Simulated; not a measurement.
Nudged elastic band of C$_{3}$H$_{8}$N$_{2}$Si

C$_{3}$H$_{8}$N$_{2}$Si, SMILES NC1=CC[SiH]1N, computed with RKS B3LYP-D4/STO-3G.

It belongs to a series of runs on one base structure; here: band between the two ends. Figures and captions count atoms from 1; the log counts them from 0 in places.

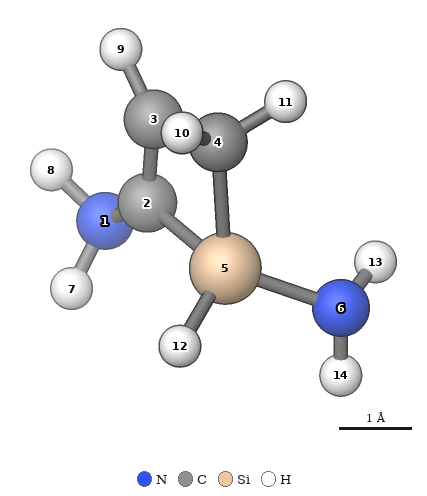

**Figure 1.** The input geometry (ball-and-stick view, seen at a tilt; atoms are numbered from 1 in the order of the input). Bond lengths as drawn: C–C 1.36 to 1.55 Å, C–H 1.10 Å, C–N 1.44 Å, C–Si 1.87 to 1.89 Å, H–N 1.05 Å, H–Si 1.45 Å and N–Si 1.76 Å.

Input file
```yaml
crystal:
  periodic: [false, false, false]
  atoms:
    - { symbol: "N", position_ang: [0.443013, 0.324407, -2.231782] }
    - { symbol: C, position_ang: [0.480664, 0.047906, -0.816555] }
    - { symbol: C, position_ang: [1.091364, -0.965847, -0.148532] }
    - { symbol: C, position_ang: [0.620235, -0.833292, 1.32037] }
    - { symbol: Si, position_ang: [-0.379833, 0.66017, 0.730748] }
    - { symbol: "N", position_ang: [-2.120043, 0.534418, 0.933621] }
    - { symbol: H, position_ang: [0.478917, 1.362124, -2.408009] }
    - { symbol: H, position_ang: [1.284355, -0.090394, -2.711995] }
    - { symbol: H, position_ang: [1.779359, -1.731197, -0.533242] }
    - { symbol: H, position_ang: [1.432274, -0.648671, 2.042037] }
    - { symbol: H, position_ang: [0.035451, -1.695172, 1.681042] }
    - { symbol: H, position_ang: [-0.003677, 1.984045, 1.184725] }
    - { symbol: H, position_ang: [-2.518428, -0.319703, 0.476115] }
    - { symbol: H, position_ang: [-2.63665, 1.342007, 0.510158] }
basis:
  gaussian: { orbitals: STO-3G }
hamiltonian:
  xc: b3lyp
  dispersion: d4
neb:
  order_check: false
  images: 7
  f_tol: 0.03
  max_iterations: 59
  initial_path: idpp
  final_atoms:
    - { symbol: "N", position_ang: [0.5366243, 0.35814257, -2.26555031] }
    - { symbol: C, position_ang: [0.5079944, 0.05636711, -0.85893758] }
    - { symbol: C, position_ang: [1.09197648, -0.96546099, -0.17720125] }
    - { symbol: C, position_ang: [0.55365765, -0.857076, 1.2688738] }
    - { symbol: Si, position_ang: [-0.39737855, 0.67026458, 0.6482678] }
    - { symbol: "N", position_ang: [-2.14857963, 0.71554636, 0.54206644] }
    - { symbol: H, position_ang: [0.51525081, 1.39666324, -2.43069944] }
    - { symbol: H, position_ang: [1.41612147, -0.00929196, -2.71284092] }
    - { symbol: H, position_ang: [1.79785493, -1.72300469, -0.54403309] }
    - { symbol: H, position_ang: [1.33128152, -0.69499553, 2.03314649] }
    - { symbol: H, position_ang: [-0.05282399, -1.72316165, 1.58154446] }
    - { symbol: H, position_ang: [0.01075192, 1.94505099, 1.20398706] }
    - { symbol: H, position_ang: [-2.6043037, 1.01354002, 1.43683358] }
    - { symbol: H, position_ang: [-2.57142663, -0.21178304, 0.30324398] }
```

Run on 1 thread of Arm Neoverse V1, 24 GiB of memory available, shared host.

Run as:
```bash
dft run input.yaml --threads 1 --pin off --max-ram 2048MiB --backend cpu --events-out ev --progress --plain --runs-dir out
```

What the program printed
```
Engine: dft, aarch64-unknown-linux-gnu
Functional definition: B3LYP
  parameter a0 = 0.2
  parameter ax = 0.72
  parameter ac = 0.81
  exchange = (1 - a0 - ax)*slater_x + ax*b88_x + a0*exact_x
  correlation = (1 - ac)*vwn_rpa_c + ac*lyp_c
612 factors; integrals over basis functions are off by at most 1.4e-5 eV
mean field evaluation 1: about -13926.8808 eV, gradient 2.5e1 eV
mean field evaluation 2: about -13926.8965 eV, gradient 2.6e1 eV
mean field evaluation 4: about -13928.8033 eV, gradient 1.9e0 eV
mean field evaluation 8: about -13928.7253 eV, gradient 3.4e-2 eV
mean field -13928.72530135 eV, -511.8712135956 hartree, gradient 3.1e-5 eV, S^2 0.000000; 0 other end points of the search recorded, 0 dependent functions left out
the calculation of the forces begins
reference -13928.72552890 eV, -511.8712219577 hartree; 27, 27 occupied and 15, 15 virtual orbitals, 612 factors
612 factors; integrals over basis functions are off by at most 3.3e-5 eV
mean field evaluation 16: about -13926.8620 eV, gradient 2.5e1 eV
mean field -13928.70565683 eV, -511.8704916727 hartree, gradient 2.7e-5 eV, S^2 0.000000; 0 other end points of the search recorded, 0 dependent functions left out
[... from here on the field's lines of each further geometry are left out, up to the last ...]
NEB iter   1: max|band force component| = 1.501e0 eV/Å  barrier→ = 0.2612 eV  barrier← = 0.2419 eV  Δτ_max = 0.1191 Å  (212 SCF iters)
NEB iter   2: max|band force component| = 6.034e-1 eV/Å  barrier→ = 0.1615 eV  barrier← = 0.1423 eV  Δτ_max = 0.0802 Å  (187 SCF iters)
NEB iter   3: max|band force component| = 3.134e-1 eV/Å  barrier→ = 0.1473 eV  barrier← = 0.1280 eV  CI = image 4  Δτ_max = 0.0621 Å  (190 SCF iters)
NEB iter   4: max|band force component| = 2.491e-1 eV/Å  barrier→ = 0.1399 eV  barrier← = 0.1206 eV  CI = image 4  Δτ_max = 0.0460 Å  (191 SCF iters)
NEB iter   5: max|band force component| = 1.633e-1 eV/Å  barrier→ = 0.1368 eV  barrier← = 0.1175 eV  CI = image 4  Δτ_max = 0.0209 Å  (190 SCF iters)
the calculation of the forces begins
reference -13928.69079502 eV, -511.8699455111 hartree; 27, 27 occupied and 15, 15 virtual orbitals, 612 factors
613 factors; integrals over basis functions are off by at most 3.0e-5 eV
mean field evaluation 480: about -13928.6699 eV, gradient 1.5e0 eV
mean field -13928.58823481 eV, -511.8661764932 hartree, gradient 8.6e-6 eV, S^2 0.000000; 1 other end points of the search recorded, 0 dependent functions left out
the calculation of the forces begins
reference -13928.58845966 eV, -511.8661847562 hartree; 27, 27 occupied and 15, 15 virtual orbitals, 613 factors
NEB iter   6: max|band force component| = 2.621e-2 eV/Å  barrier→ = 0.1354 eV  barrier← = 0.1161 eV  CI = image 4  Δτ_max = 0.0000 Å  (354 SCF iters)
```

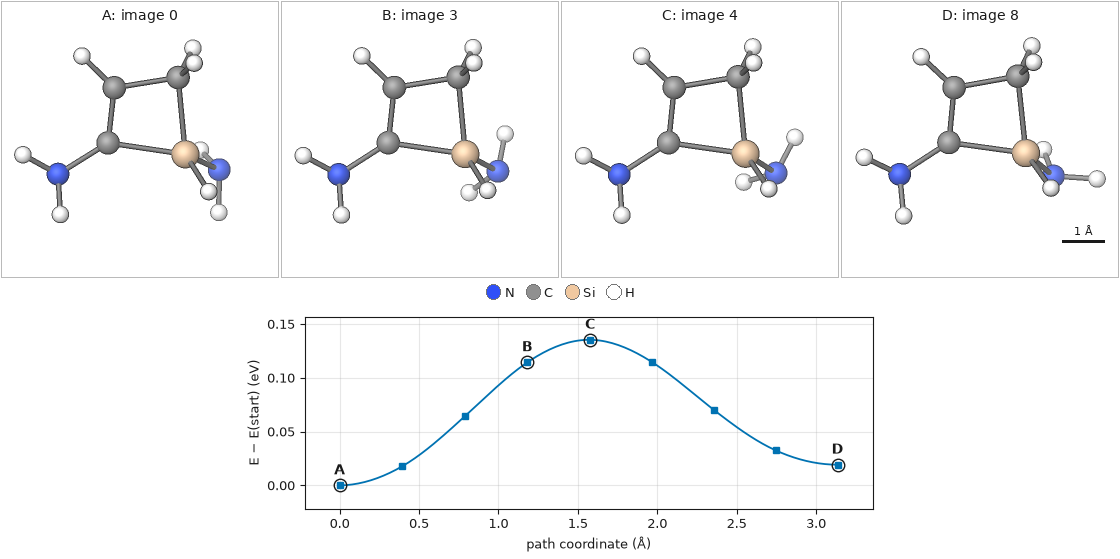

**Figure 2.** Images of the last band (counted from 0; ball-and-stick, seen at a tilt) above the energy along the path; the line is a cubic interpolation that uses the forces. The highest image is number 4, 0.135 eV above the start and 0.116 eV above the end (the climbing image); the end lies 0.019 eV above the start. The path is 3.14 Å long. The band converged in 6 iterations.

```
Total energy: -13929.10570736 eV, -511.8851932584 hartree
Atom 0 at     0.493411     0.697174    -2.142835 Å, force    -0.001216    -0.001778    -0.004045 eV/Å
Atom 1 at     0.490685     0.203701    -0.790064 Å, force     0.006833    -0.002116    -0.013741 eV/Å
Atom 2 at     1.026194    -0.935220    -0.275425 Å, force     0.004722     0.007730     0.001599 eV/Å
Atom 3 at     0.534306    -0.994247     1.192483 Å, force     0.010070     0.007044    -0.007520 eV/Å
Atom 4 at    -0.361970     0.632105     0.809942 Å, force    -0.013077    -0.007584     0.008197 eV/Å
Atom 5 at    -2.149872     0.662390     0.841598 Å, force     0.002899     0.002430     0.016983 eV/Å
Atom 6 at     0.581708     1.745959    -2.160250 Å, force    -0.000682     0.001073     0.001020 eV/Å
Atom 7 at     1.315352     0.313095    -2.677873 Å, force     0.002311    -0.001039     0.000608 eV/Å
Atom 8 at     1.673774    -1.675720    -0.765202 Å, force    -0.002289    -0.001593     0.002149 eV/Å
Atom 9 at     1.341942    -0.962742     1.941401 Å, force     0.000698    -0.002167     0.001606 eV/Å
Atom 10 at    -0.100888    -1.867757     1.413140 Å, force    -0.003689     0.000127     0.002082 eV/Å
Atom 11 at     0.136155     1.811775     1.491616 Å, force     0.003944    -0.001426    -0.000089 eV/Å
Atom 12 at    -2.489251    -0.226157     1.296635 Å, force    -0.015296     0.008169    -0.013273 eV/Å
Atom 13 at    -2.504544     0.566447    -0.146465 Å, force     0.004772    -0.008870     0.004424 eV/Å
Dipole moment:     0.198115     0.015718    -0.134446 e Å
this run last wrote the band of iteration 6 to [file]
```

The last band as extended XYZ (Å, eV, eV/Å)
```
14
Properties=species:S:1:pos:R:3:forces:R:3 image=0 energy=-13929.24086
N     0.4430    0.3244   -2.2318   -0.0022   0.0012   0.0087
C     0.4807    0.0479   -0.8166   -0.0058   0.0015  -0.0018
C     1.0914   -0.9658   -0.1485    0.0087   0.0017  -0.0036
C     0.6202   -0.8333    1.3204   -0.0010   0.0026   0.0090
Si   -0.3798    0.6602    0.7307   -0.0058  -0.0058  -0.0022
N    -2.1200    0.5344    0.9336    0.0009  -0.0006  -0.0106
H     0.4789    1.3621   -2.4080    0.0023   0.0027  -0.0067
H     1.2844   -0.0904   -2.7120    0.0024  -0.0008  -0.0038
H     1.7794   -1.7312   -0.5332   -0.0005  -0.0015  -0.0004
H     1.4323   -0.6487    2.0420    0.0024  -0.0020   0.0006
H     0.0355   -1.6952    1.6810   -0.0023   0.0022   0.0008
H    -0.0037    1.9840    1.1847    0.0007  -0.0039  -0.0003
H    -2.5184   -0.3197    0.4761   -0.0003   0.0025   0.0045
H    -2.6366    1.3420    0.5102    0.0004   0.0002   0.0057
14
Properties=species:S:1:pos:R:3:forces:R:3 image=1 energy=-13929.22306
N     0.4560    0.4310   -2.2141   -0.0010  -0.0051  -0.0018
C     0.4816    0.0929   -0.8128    0.0013  -0.0002  -0.0015
C     1.0563   -0.9657   -0.1833    0.0069   0.0055   0.0025
C     0.5935   -0.8665    1.2923    0.0106  -0.0048   0.0012
Si   -0.3649    0.6709    0.7534    0.0142  -0.0026  -0.0001
N    -2.1106    0.5480    0.9575   -0.0246  -0.0181   0.0078
H     0.5231    1.4739   -2.3450   -0.0023  -0.0073  -0.0046
H     1.2842    0.0123   -2.7132    0.0022  -0.0072   0.0013
H     1.7153   -1.7419   -0.5958    0.0047  -0.0004   0.0027
H     1.4134   -0.7308    2.0155    0.0056   0.0056   0.0027
H    -0.0166   -1.7214    1.6277    0.0076   0.0026   0.0048
H     0.0382    1.9779    1.2341   -0.0087  -0.0066  -0.0081
H    -2.4521   -0.4084    0.6942   -0.0107  -0.0022  -0.0540
H    -2.6305    1.1986    0.3181   -0.0058   0.0409   0.0471
14
Properties=species:S:1:pos:R:3:forces:R:3 image=2 energy=-13929.17655
N     0.4665    0.5273   -2.1917   -0.0031  -0.0090  -0.0046
C     0.4814    0.1320   -0.8062   -0.0020   0.0022   0.0034
C     1.0380   -0.9575   -0.2141    0.0062   0.0053   0.0051
C     0.5686   -0.9069    1.2625    0.0168  -0.0042  -0.0013
Si   -0.3594    0.6666    0.7756    0.0056  -0.0015  -0.0033
N    -2.1220    0.5841    0.9498   -0.0200  -0.0398   0.0193
H     0.5441    1.5738   -2.2803   -0.0014  -0.0082  -0.0049
H     1.2906    0.1194   -2.7057    0.0034  -0.0098   0.0015
H     1.6886   -1.7267   -0.6524    0.0030  -0.0038   0.0052
H     1.3866   -0.8128    1.9942    0.0075   0.0070   0.0046
H    -0.0566   -1.7650    1.5604    0.0065   0.0067   0.0093
H     0.0890    1.9402    1.3053   -0.0110  -0.0021  -0.0158
H    -2.4284   -0.4209    0.9129   -0.0050  -0.0214  -0.0794
H    -2.6001    1.0173    0.1184   -0.0064   0.0785   0.0608
14
Properties=species:S:1:pos:R:3:forces:R:3 image=3 energy=-13929.12638
N     0.4786    0.6160   -2.1676   -0.0046  -0.0074  -0.0062
C     0.4837    0.1689   -0.7984   -0.0001   0.0016  -0.0015
C     1.0296   -0.9461   -0.2447    0.0046   0.0063   0.0066
C     0.5490   -0.9502    1.2291    0.0138   0.0023  -0.0067
Si   -0.3600    0.6522    0.7946   -0.0029  -0.0059   0.0013
N    -2.1400    0.6273    0.9088   -0.0057  -0.0265   0.0332
H     0.5624    1.6643   -2.2185   -0.0009  -0.0044  -0.0022
H     1.3014    0.2203   -2.6929    0.0026  -0.0072   0.0014
H     1.6791   -1.7013   -0.7086   -0.0004  -0.0037   0.0054
H     1.3621   -0.8900    1.9699    0.0044   0.0039   0.0044
H    -0.0831   -1.8159    1.4873    0.0008   0.0055   0.0088
H     0.1253    1.8805    1.3946   -0.0011   0.0031  -0.0129
H    -2.4463   -0.3582    1.1192   -0.0066  -0.0283  -0.0593
H    -2.5546    0.8030   -0.0440   -0.0039   0.0606   0.0279
14
Properties=species:S:1:pos:R:3:forces:R:3 image=4 energy=-13929.10548
N     0.4934    0.6972   -2.1428   -0.0012  -0.0018  -0.0040
C     0.4907    0.2037   -0.7901    0.0068  -0.0021  -0.0137
C     1.0262   -0.9352   -0.2754    0.0047   0.0077   0.0016
C     0.5343   -0.9942    1.1925    0.0101   0.0070  -0.0075
Si   -0.3620    0.6321    0.8099   -0.0131  -0.0076   0.0082
N    -2.1499    0.6624    0.8416    0.0029   0.0024   0.0170
H     0.5817    1.7460   -2.1603   -0.0007   0.0011   0.0010
H     1.3154    0.3131   -2.6779    0.0023  -0.0010   0.0006
H     1.6738   -1.6757   -0.7652   -0.0023  -0.0016   0.0021
H     1.3419   -0.9627    1.9414    0.0007  -0.0022   0.0016
H    -0.1009   -1.8678    1.4131   -0.0037   0.0001   0.0021
H     0.1362    1.8118    1.4916    0.0039  -0.0014  -0.0001
H    -2.4893   -0.2262    1.2966   -0.0153   0.0082  -0.0133
H    -2.5045    0.5664   -0.1465    0.0048  -0.0089   0.0044
14
Properties=species:S:1:pos:R:3:forces:R:3 image=5 energy=-13929.12616
N     0.5140    0.7732   -2.1180    0.0030   0.0027  -0.0022
C     0.5018    0.2339   -0.7832    0.0103  -0.0034  -0.0215
C     1.0274   -0.9272   -0.3085    0.0069   0.0075  -0.0044
C     0.5239   -1.0409    1.1511    0.0063   0.0063  -0.0054
Si   -0.3650    0.6043    0.8207   -0.0137  -0.0077   0.0119
N    -2.1464    0.6777    0.7667   -0.0008   0.0142  -0.0125
H     0.6015    1.8218   -2.1015   -0.0008   0.0048   0.0037
H     1.3379    0.4050   -2.6609    0.0048   0.0050   0.0004
H     1.6732   -1.6520   -0.8234   -0.0010   0.0005  -0.0014
H     1.3254   -1.0361    1.9074   -0.0017  -0.0069  -0.0022
H    -0.1122   -1.9220    1.3350   -0.0048  -0.0047  -0.0055
H     0.1189    1.7386    1.5843    0.0021  -0.0083   0.0108
H    -2.5441   -0.0360    1.4326   -0.0207   0.0561   0.0277
H    -2.4693    0.3305   -0.1734    0.0101  -0.0659   0.0005
14
Properties=species:S:1:pos:R:3:forces:R:3 image=6 energy=-13929.17064
N     0.5427    0.8465   -2.0917    0.0056   0.0033  -0.0033
C     0.5163    0.2586   -0.7783    0.0094  -0.0045  -0.0185
C     1.0340   -0.9218   -0.3435    0.0095   0.0051  -0.0072
C     0.5157   -1.0908    1.1046    0.0006   0.0022  -0.0027
Si   -0.3709    0.5679    0.8264   -0.0069  -0.0101   0.0101
N    -2.1364    0.6676    0.6992   -0.0041   0.0124  -0.0258
H     0.6218    1.8943   -2.0376   -0.0013   0.0046   0.0051
H     1.3737    0.5018   -2.6389    0.0090   0.0085   0.0015
H     1.6815   -1.6282   -0.8810    0.0040   0.0015  -0.0025
H     1.3092   -1.1140    1.8694   -0.0024  -0.0077  -0.0045
H    -0.1212   -1.9786    1.2492   -0.0020  -0.0071  -0.0096
H     0.0802    1.6633    1.6629   -0.0063  -0.0086   0.0080
H    -2.5972    0.1941    1.5180   -0.0169   0.0749   0.0306
H    -2.4624    0.1102   -0.1299    0.0017  -0.0746   0.0189
14
Properties=species:S:1:pos:R:3:forces:R:3 image=7 energy=-13929.20830
N     0.5823    0.9137   -2.0678    0.0040   0.0020  -0.0051
C     0.5313    0.2751   -0.7795    0.0045  -0.0042  -0.0091
C     1.0511   -0.9162   -0.3783    0.0073   0.0024  -0.0053
C     0.5061   -1.1435    1.0516   -0.0035  -0.0009  -0.0012
Si   -0.3851    0.5219    0.8207    0.0001  -0.0069   0.0055
N    -2.1358    0.6360    0.6587   -0.0060   0.0020  -0.0151
H     0.6359    1.9599   -1.9718   -0.0014   0.0020   0.0030
H     1.4336    0.6074   -2.6063    0.0097   0.0063   0.0029
H     1.7155   -1.5966   -0.9283    0.0072   0.0021  -0.0001
H     1.2846   -1.1952    1.8304   -0.0028  -0.0045  -0.0031
H    -0.1299   -2.0385    1.1486    0.0000  -0.0049  -0.0078
H     0.0334    1.5901    1.7071   -0.0061  -0.0034  -0.0014
H    -2.6327    0.4335    1.5608   -0.0053   0.0451   0.0143
H    -2.5032   -0.0769   -0.0171   -0.0077  -0.0371   0.0225
14
Properties=species:S:1:pos:R:3:forces:R:3 image=8 energy=-13929.22160
N     0.5877    0.5455   -2.2148   -0.0020  -0.0009   0.0020
C     0.5252    0.1194   -0.8418    0.0000   0.0042  -0.0019
C     1.0695   -0.9754   -0.2459   -0.0053  -0.0028  -0.0024
C     0.5076   -0.9825    1.1952    0.0078   0.0003   0.0034
Si   -0.3916    0.6202    0.6999   -0.0023  -0.0037  -0.0046
N    -2.1387    0.7233    0.5701    0.0028  -0.0021   0.0027
H     0.5966    1.5948   -2.2858    0.0011   0.0027  -0.0016
H     1.4654    0.1955   -2.6793    0.0023  -0.0007  -0.0014
H     1.7620   -1.7161   -0.6683   -0.0008   0.0008   0.0005
H     1.2749   -0.9114    1.9834    0.0000  -0.0013   0.0036
H    -0.1270   -1.8561    1.4185    0.0001   0.0018   0.0004
H     0.0394    1.8281    1.3750    0.0001  -0.0009   0.0011
H    -2.6030    0.9522    1.4807   -0.0030   0.0006  -0.0026
H    -2.5812   -0.1667    0.2417   -0.0007   0.0020   0.0008
```

Key numbers

| quantity | value |
| --- | --- |
| outcome | converged |
| highest image above the start | 0.135 eV |
| highest image above the end | 0.116 eV |
| wall time | 2.7 min |
| peak memory | 0.12 GiB |

Notes

Whether the highest image is a saddle point, and of what order, was not checked.
